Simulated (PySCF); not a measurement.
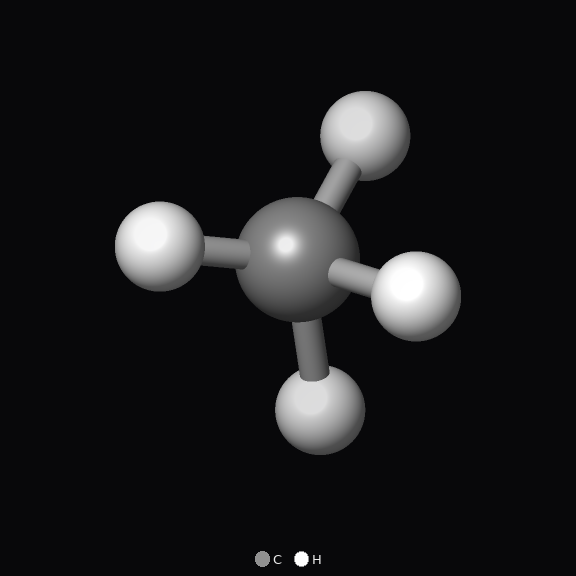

Geometry: a distorted geometry made from a computed GFN2-xTB structure, not a minimum. Method: B3LYP/def2-SVPD, gas phase (PySCF 2.14.0). Excitations: vertical, linear response.

What is the dipole moment?

0.10 D.

Estimate the HOMO energy (Kohn–Sham orbital).

−9.73 eV.

What is the lowest vertical singlet excitation?

9.23 eV.

What is the mean static polarisability?

17.7 bohr³.

Cost: the TDDFT B3LYP/def2-SVPD run behind this (5 atoms in its input) took 0.8 s on one thread (processor not recorded).
